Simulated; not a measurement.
# Layer-resolved density of states of Mg/Au(100)

The density of states of Mg/Au(100), projected onto the atoms of each layer (r²SCAN, 5 × 5 k-points in the plane). Symbols along the top name the layers, the dashed line is the Fermi level. The brightest or darkest 1 % of values share one colour.

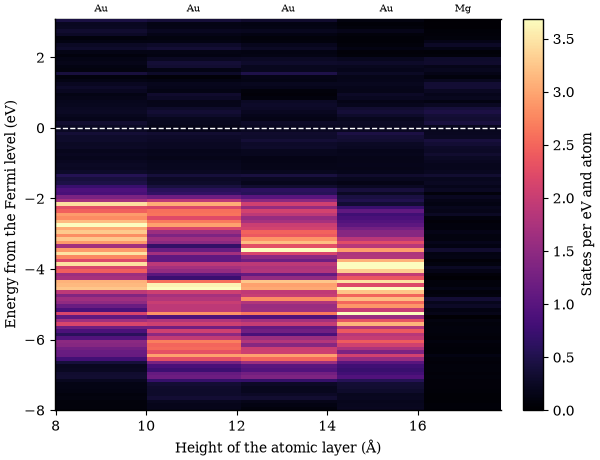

Within 1 eV of the Fermi level the Mg layer at 17.0 Å has the most states, 0.29 per eV and atom, and the Au layers at 9.0 and 13.1 Å the fewest, 0.23. There is one Mg atom to 16.6 Å² of surface. Mg sits on the upper face alone, in hollows; whether it would rather sit elsewhere isn't told here. The lower face is bare. Only some of the empty bands were computed, so the map stops below the last of them and may lack states near its top. Spin–orbit coupling is left out.

Run time: 5.3 min on 4 threads of Arm Neoverse V2, shared host (relaxation of atoms and DOS, r2SCAN, MgAu8, 18 atoms, k-mesh 5×5×1, cutoff 500 eV).
